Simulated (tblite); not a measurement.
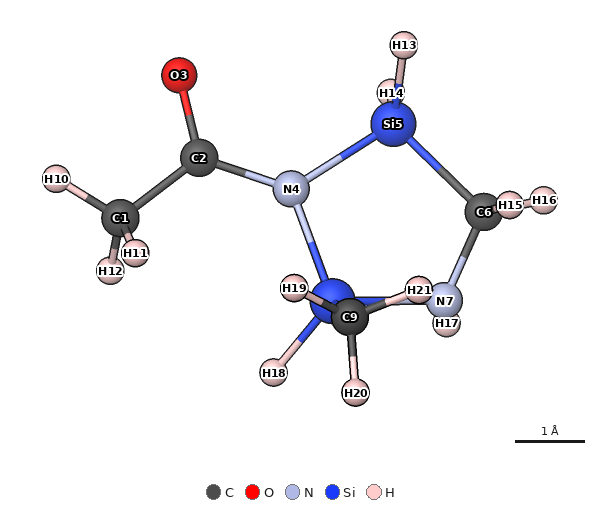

**Figure 1.** The structure as given in the input (ball-and-stick view, seen at an oblique angle; atoms are numbered from 1 in the order of the input).

**C4H12N2OSi2: geometry relaxation (part 1 of 4)**

The run: geometry relaxation of C4H12N2OSi2, SMILES CC(=O)N1[SiH2]CN[Si@H]1C. Method and program: GFN2-xTB geometry optimisation, gas phase (tblite 0.8.0).

It belongs to a series of runs on one base structure; here: H on N replaced by COCH3.

Input:
```
{"job": {"kind": "relax", "xc": "GFN2-xTB", "basis": "xTB"}, "charge": 0, "multiplicity": 1}
C      2.701100     0.936800     0.649300
C      1.812500    -0.195800     1.029400
O      2.240500    -0.945700     1.972300
N      0.569300    -0.447700     0.393800
Si    -0.609800    -1.776100     0.745500
C     -1.961700    -1.390300    -0.475500
N     -1.382700    -0.692100    -1.587800
Si    -0.194600     0.483800    -0.936400
C     -1.175100     1.923900    -0.308100
H      3.530700     1.065300     1.367400
H      2.094300     1.870700     0.633200
H      3.130900     0.780200    -0.357100
H     -1.083600    -1.717200     2.141000
H      0.014200    -3.093400     0.464900
H     -2.738200    -0.757000     0.051000
H     -2.482400    -2.318000    -0.814900
H     -1.026700    -1.287200    -2.343000
H      0.777400     0.924200    -1.923400
H     -0.671600     2.484100     0.504700
H     -1.362600     2.611700    -1.176000
H     -2.190800     1.556800    -0.030900
```

The first line tells a small driver script what to run in tblite; the rest is the geometry in Å.

Hardware: 1 CPU thread, shared host.

Command:
```bash
OMP_NUM_THREADS=1 python <driver script> task.json out
```

Output:
```
step      E/eV     max force
  0    -764.53065    4.139
  1    -764.86947    3.986
  2    -765.01347    1.066
  3    -765.08261    0.943
  4    -765.20028    0.507
  5    -765.22420    0.440
  6    -765.27637    0.466
  7    -765.30554    0.466
  8    -765.34418    0.371
  9    -765.36844    0.326
 10    -765.38820    0.322
 11    -765.40268    0.313
 12    -765.41710    0.298
 13    -765.42876    0.246
 14    -765.43725    0.204
 15    -765.44214    0.129
 16    -765.44534    0.156
 17    -765.44843    0.137
 18    -765.45166    0.134
 19    -765.45473    0.138
 20    -765.45729    0.142
 21    -765.45949    0.122
 22    -765.46187    0.130
 23    -765.46473    0.129
 24    -765.46782    0.115
 25    -765.47086    0.136
 26    -765.47399    0.139
 27    -765.47767    0.155
 28    -765.48216    0.176
 29    -765.48694    0.155
 30    -765.49096    0.145
 31    -765.49388    0.137
 32    -765.49630    0.116
 33    -765.49889    0.121
 34    -765.50156    0.113
 35    -765.50403    0.110
 36    -765.50645    0.128
 37    -765.50938    0.124
 38    -765.51248    0.140
 39    -765.51517    0.149
 40    -765.51781    0.144
 41    -765.52139    0.171
 42    -765.52719    0.221
 43    -765.52361    0.930
 44    -765.54169    0.242
 45    -765.55091    0.226
 46    -765.55831    0.951
 47    -765.57144    0.230
 48    -765.57908    0.235
 49    -765.58565    1.061
 50    -765.60129    0.273
 51    -765.61121    0.225
 52    -765.63132    0.784
 53    -765.64026    0.198
 54    -765.64722    0.178
 55    -765.65712    0.744
 56    -765.66538    0.189
 57    -765.66867    0.141
 58    -765.67401    0.299
 59    -765.67579    0.103
 60    -765.67859    0.169
 61    -765.68242    0.221
 62    -765.68527    0.134
 63    -765.68667    0.099
 64    -765.68850    0.096
 65    -765.69030    0.083
 66    -765.69180    0.074
 67    -765.69286    0.064
 68    -765.69363    0.071
 69    -765.69440    0.076
 70    -765.69548    0.088
 71    -765.69696    0.111
 72    -765.69854    0.097
 73    -765.69993    0.109
 74    -765.70113    0.124
 75    -765.70253    0.110
 76    -765.70446    0.128
 77    -765.70730    0.145
 78    -765.70994    0.116
 79    -765.71202    0.105
 80    -765.71325    0.086
 81    -765.71441    0.066
 82    -765.71555    0.064
 83    -765.71651    0.082
 84    -765.71742    0.082
 85    -765.71813    0.060
 86    -765.71868    0.043
 87    -765.71908    0.042
 88    -765.71942    0.043
 89    -765.71972    0.043
 90    -765.72003    0.054
 91    -765.72034    0.051
 92    -765.72061    0.040
 93    -765.72084    0.042
 94    -765.72105    0.033
 95    -765.72127    0.039
 96    -765.72151    0.034
 97    -765.72180    0.036
 98    -765.72209    0.041
 99    -765.72239    0.045
100    -765.72270    0.043
101    -765.72302    0.040
102    -765.72340    0.045
103    -765.72389    0.056
104    -765.72448    0.066
105    -765.72512    0.058
106    -765.72578    0.054
107    -765.72658    0.059
108    -765.72771    0.076
109    -765.72890    0.076
110    -765.72879    0.232
111    -765.73073    0.128
112    -765.73159    0.054
113    -765.73260    0.054
114    -765.73452    0.081
115    -765.73527    0.055
116    -765.73599    0.035
117    -765.73634    0.065
118    -765.73682    0.052
119    -765.73741    0.048
120    -765.73793    0.045
121    -765.73829    0.042
122    -765.73862    0.039
123    -765.73900    0.039
124    -765.73947    0.042
125    -765.73991    0.042
126    -765.74015    0.080
127    -765.74047    0.040
128    -765.74064    0.034
129    -765.74089    0.040
130    -765.74113    0.059
131    -765.74156    0.075
132    -765.74199    0.071
133    -765.74241    0.053
134    -765.74280    0.045
135    -765.74324    0.044
136    -765.74366    0.038
137    -765.74396    0.034
138    -765.74415    0.025
139    -765.74429    0.025
140    -765.74443    0.031
141    -765.74456    0.025
142    -765.74467    0.023
143    -765.74477    0.022
144    -765.74484    0.017
145    -765.74491    0.019
146    -765.74497    0.018
147    -765.74504    0.022
148    -765.74513    0.023
149    -765.74524    0.030
150    -765.74539    0.033
151    -765.74555    0.034
152    -765.74566    0.032
153    -765.74573    0.020
154    -765.74576    0.012
155    -765.74578    0.012
156    -765.74580    0.011
157    -765.74582    0.012
158    -765.74584    0.011
159    -765.74586    0.015
160    -765.74588    0.016
161    -765.74591    0.011
162    -765.74592    0.008
```

Trajectory as extended XYZ (Å, eV, eV/Å), 39 of the 163 frames kept, from step=0 to step=162:
```
21
Properties=species:S:1:pos:R:3:forces:R:3 step=0 energy=-764.53065
C     2.7011    0.9368    0.6493   -0.3620   1.1770  -0.7670
C     1.8125   -0.1958    1.0294   -0.1750  -3.2480   2.5600
O     2.2405   -0.9457    1.9723   -1.9840   1.8180  -2.9180
N     0.5693   -0.4477    0.3938    0.9710   0.3300   0.3560
Si   -0.6098   -1.7761    0.7455    1.8340  -0.4380   1.5680
C    -1.9617   -1.3903   -0.4755   -1.3920  -0.8430   0.4010
N    -1.3827   -0.6921   -1.5878    1.3430   1.5790  -0.5480
Si   -0.1946    0.4838   -0.9364    0.1900  -1.2680  -0.6030
C    -1.1751    1.9239   -0.3081   -1.1140   1.0610  -0.2510
H     3.5307    1.0653    1.3674   -0.5730  -0.3150  -0.2920
H     2.0943    1.8707    0.6332    0.4780  -0.4830  -0.1280
H     3.1309    0.7802   -0.3571   -0.2770   0.0860   0.4350
H    -1.0836   -1.7172    2.1410    0.1130   0.1140  -0.2560
H     0.0142   -3.0934    0.4649   -0.0530   0.3830  -0.0190
H    -2.7382   -0.7570    0.0510    0.5720  -0.4400  -0.8590
H    -2.4824   -2.3180   -0.8149    0.1870   0.7090   0.1680
H    -1.0267   -1.2872   -2.3430   -0.3760   0.1930   0.6240
H     0.7774    0.9242   -1.9234    0.1670  -0.1960  -0.1480
H    -0.6716    2.4841    0.5047   -0.6650  -0.3560  -0.5080
H    -1.3626    2.6117   -1.1760    0.2690  -0.4100   0.9490
H    -2.1908    1.5568   -0.0309    0.8470   0.5480   0.2350
21
Properties=species:S:1:pos:R:3:forces:R:3 step=4 energy=-765.20028
C     2.6530    0.9390    0.6281   -0.0750   0.0840  -0.0790
C     1.7806   -0.2321    1.0344   -0.2320  -0.3370   0.1910
O     2.1413   -0.9754    1.9289   -0.2670  -0.0520  -0.1650
N     0.5881   -0.4449    0.3965   -0.0740   0.3360  -0.3720
Si   -0.4994   -1.7712    0.8165   -0.3720  -0.1520  -0.0690
C    -1.9293   -1.4059   -0.4525    0.0420  -0.1340   0.2230
N    -1.3399   -0.6455   -1.5641    0.0920  -0.0820   0.0920
Si   -0.1650    0.4647   -0.9474    0.0990   0.1180  -0.0740
C    -1.1879    1.9229   -0.3292   -0.0780   0.1250   0.0300
H     3.4703    1.0374    1.3386   -0.0660  -0.1300   0.1470
H     2.1013    1.8736    0.6158   -0.1710  -0.0230  -0.0950
H     3.1065    0.7839   -0.3467   -0.1950  -0.0970  -0.1470
H    -1.0734   -1.7022    2.1477    0.1370   0.1260   0.1930
H     0.0292   -3.0797    0.4612    0.2750  -0.0440   0.0180
H    -2.7115   -0.7766   -0.0104    0.2000   0.0200   0.0540
H    -2.4784   -2.2860   -0.8213    0.4340   0.1770   0.0400
H    -1.0543   -1.2697   -2.3021    0.0100   0.0440  -0.0800
H     0.8002    0.8983   -1.9402    0.2140  -0.1490  -0.1140
H    -0.7255    2.4673    0.4772    0.1440   0.1270   0.2260
H    -1.3520    2.6209   -1.1393   -0.0120   0.0910  -0.0990
H    -2.1630    1.5980    0.0079   -0.1050  -0.0480   0.0790
21
Properties=species:S:1:pos:R:3:forces:R:3 step=9 energy=-765.36844
C     2.5954    0.9152    0.6201   -0.1120  -0.1810   0.0510
C     1.7007   -0.2557    1.0125   -0.0120   0.0050  -0.0210
O     2.0031   -1.0467    1.8904   -0.0070   0.1250  -0.0750
N     0.5409   -0.4225    0.3431   -0.1230   0.0410   0.0610
Si   -0.4891   -1.7860    0.8434    0.2920   0.0990   0.0830
C    -1.8701   -1.4021   -0.4179    0.0090   0.0690  -0.2170
N    -1.2896   -0.6463   -1.5297   -0.1510   0.1320  -0.2570
Si   -0.1464    0.5205   -0.9880   -0.0160  -0.0560   0.1100
C    -1.1945    1.9619   -0.3165    0.1670  -0.0520  -0.0400
H     3.4015    0.9854    1.3509   -0.0720   0.0140  -0.0990
H     2.0457    1.8564    0.5815   -0.0540  -0.1810   0.0980
H     3.0216    0.7503   -0.3716   -0.0620  -0.1070   0.1460
H    -1.0091   -1.6510    2.2052    0.1910   0.0280  -0.0990
H     0.1274   -3.0669    0.4754    0.0650   0.1690   0.1330
H    -2.6522   -0.7702    0.0022   -0.0470  -0.0210   0.1720
H    -2.3656   -2.2742   -0.8228   -0.0910  -0.2460   0.0320
H    -1.0651   -1.2434   -2.3052    0.0590  -0.0060  -0.1090
H     0.8795    0.8339   -1.9863   -0.1060  -0.0350   0.0940
H    -0.7205    2.4891    0.5071    0.0170   0.0490  -0.0920
H    -1.3586    2.6572   -1.1346   -0.1030   0.1110   0.1600
H    -2.1638    1.6123    0.0402    0.1560   0.0440  -0.1310
21
Properties=species:S:1:pos:R:3:forces:R:3 step=13 energy=-765.42876
C     2.5599    0.8844    0.6247    0.0750   0.1120  -0.0250
C     1.6639   -0.2619    1.0014    0.0440  -0.0020   0.1110
O     1.9529   -1.0621    1.8735   -0.0520  -0.1530   0.0940
N     0.5073   -0.3990    0.3364    0.0700   0.0520   0.0390
Si   -0.4614   -1.7732    0.8484   -0.1520   0.0210  -0.1460
C    -1.8526   -1.3992   -0.4364    0.0300  -0.1320   0.0630
N    -1.3064   -0.6269   -1.5633   -0.1220  -0.0730   0.0810
Si   -0.1530    0.5305   -0.9988   -0.1340  -0.0260  -0.1530
C    -1.1705    1.9798   -0.3187   -0.0460   0.0920  -0.0530
H     3.3676    0.9661    1.3446    0.0530  -0.0240   0.0530
H     2.0051    1.8153    0.5892   -0.1000   0.0590   0.0300
H     2.9783    0.7103   -0.3615    0.0440  -0.0640  -0.0780
H    -0.9432   -1.6237    2.2135    0.0590   0.0290   0.0100
H     0.1875   -3.0333    0.5098    0.1110  -0.0040   0.0540
H    -2.6282   -0.7819    0.0370    0.0700  -0.1780  -0.1540
H    -2.3314   -2.3044   -0.8111   -0.0580   0.1170   0.0250
H    -1.0544   -1.2313   -2.3313   -0.0160   0.0910   0.0480
H     0.8889    0.8036   -1.9842   -0.0270   0.0320   0.0080
H    -0.7045    2.5099    0.5059    0.0700  -0.0160  -0.0290
H    -1.3791    2.6949   -1.1060    0.0560   0.1000  -0.0330
H    -2.1355    1.6191    0.0264    0.0240  -0.0350   0.0540
21
Properties=species:S:1:pos:R:3:forces:R:3 step=17 energy=-765.44843
C     2.5560    0.8820    0.6274   -0.0100  -0.0600   0.0580
C     1.6563   -0.2651    1.0115   -0.0330  -0.0120  -0.0290
O     1.9268   -1.0826    1.8762   -0.0280   0.0660  -0.0480
N     0.5012   -0.3832    0.3363   -0.0200   0.0200  -0.0540
Si   -0.4585   -1.7682    0.8390    0.0780  -0.0340   0.0480
C    -1.8439   -1.4161   -0.4393   -0.0590  -0.0440   0.0030
N    -1.3281   -0.6272   -1.5644    0.0350   0.0140   0.0140
Si   -0.1710    0.5324   -1.0142    0.0620   0.0360   0.0820
C    -1.1672    1.9963   -0.3281    0.0050  -0.0060  -0.0200
H     3.3648    0.9592    1.3480    0.0320   0.0410  -0.0050
H     1.9812    1.8058    0.5962    0.0770  -0.0420  -0.0050
H     2.9680    0.6898   -0.3630   -0.0180   0.0410   0.0740
H    -0.9110   -1.6096    2.2135   -0.0070   0.0190  -0.0100
H     0.2251   -3.0185    0.5310    0.0640  -0.0020   0.0110
H    -2.6185   -0.8093    0.0311   -0.0990  -0.0100   0.0370
H    -2.3345   -2.3099   -0.8084   -0.0440  -0.1070  -0.0740
H    -1.0555   -1.2160   -2.3355   -0.0480  -0.0160  -0.0250
H     0.8866    0.7989   -1.9843   -0.0420   0.0250  -0.0260
H    -0.6870    2.5125    0.4977    0.0600  -0.0290  -0.0350
H    -1.3781    2.7258   -1.1017    0.0160   0.0330  -0.0240
H    -2.1216    1.6199    0.0304   -0.0180   0.0660   0.0280
21
Properties=species:S:1:pos:R:3:forces:R:3 step=21 energy=-765.45949
C     2.5561    0.8734    0.6414    0.0060   0.0380  -0.0250
C     1.6451   -0.2650    1.0110    0.0000   0.0140   0.0020
O     1.9016   -1.0890    1.8734   -0.0160  -0.0210   0.0260
N     0.4947   -0.3742    0.3290    0.0030  -0.0400   0.0150
Si   -0.4460   -1.7734    0.8383   -0.0680  -0.0050  -0.0360
C    -1.8522   -1.4393   -0.4403    0.0220   0.0160   0.0060
N    -1.3342   -0.6301   -1.5554   -0.0190  -0.0390   0.0090
Si   -0.1782    0.5391   -1.0152   -0.0450  -0.0640  -0.0560
C    -1.1663    2.0107   -0.3382    0.0510  -0.0160   0.0200
H     3.3724    0.9631    1.3527   -0.0370  -0.0390   0.0250
H     1.9832    1.7948    0.6009    0.0250   0.0660   0.0320
H     2.9607    0.6852   -0.3501    0.0490  -0.0050  -0.0170
H    -0.8928   -1.5951    2.2117   -0.0260   0.0030  -0.0010
H     0.2689   -3.0102    0.5476    0.0250   0.0090  -0.0130
H    -2.6348   -0.8373    0.0319    0.0010  -0.0780   0.0190
H    -2.3446   -2.3332   -0.8241    0.1080   0.0420   0.0050
H    -1.0713   -1.2058   -2.3401   -0.0510   0.0000  -0.0030
H     0.8744    0.8046   -1.9931   -0.0470   0.0160  -0.0130
H    -0.6583    2.5069    0.4826    0.0190   0.0430  -0.0020
H    -1.3709    2.7522   -1.1049   -0.0050  -0.0570   0.0380
H    -2.1163    1.6397    0.0403    0.0040   0.1180  -0.0300
21
Properties=species:S:1:pos:R:3:forces:R:3 step=26 energy=-765.47399
C     2.5563    0.8728    0.6524   -0.0270  -0.0320   0.0190
C     1.6294   -0.2629    1.0115   -0.0010   0.0040  -0.0180
O     1.8676   -1.0927    1.8767    0.0400   0.0990  -0.0170
N     0.4867   -0.3778    0.3180    0.0250   0.0630  -0.0540
Si   -0.4428   -1.7845    0.8341    0.0700   0.0460   0.0290
C    -1.8546   -1.4671   -0.4385    0.0260  -0.0570  -0.0030
N    -1.3546   -0.6430   -1.5457   -0.0630   0.0720  -0.0410
Si   -0.1996    0.5287   -1.0253    0.0270   0.0650   0.0650
C    -1.1469    2.0247   -0.3409   -0.0300   0.0440   0.0030
H     3.3675    0.9493    1.3723   -0.0470  -0.0670   0.0170
H     2.0027    1.8087    0.6197    0.0120  -0.0400  -0.0140
H     2.9732    0.6824   -0.3359   -0.0220   0.0240   0.0410
H    -0.8869   -1.5786    2.2043   -0.0480  -0.0360   0.0080
H     0.3285   -2.9923    0.5613   -0.0630  -0.0040  -0.0230
H    -2.6612   -0.9048    0.0433    0.0430  -0.0130  -0.0170
H    -2.3146   -2.3627   -0.8462    0.0260  -0.1180   0.0350
H    -1.1202   -1.1992   -2.3517   -0.0500  -0.0110  -0.0210
H     0.8356    0.8199   -2.0149   -0.0290  -0.0330  -0.0090
H    -0.6083    2.5176    0.4622    0.0070   0.0230   0.0090
H    -1.3553    2.7645   -1.1049    0.1000   0.0290  -0.0920
H    -2.1116    1.7139    0.0479    0.0050  -0.0590   0.0840
```

Time and hardware: the GFN2-xTB geometry optimisation behind this (21 atoms in its input) took 1.6 s of wall time on one thread of Arm Neoverse V1, with a peak memory of 0.18 GiB. The machine was shared, so the time is rough.
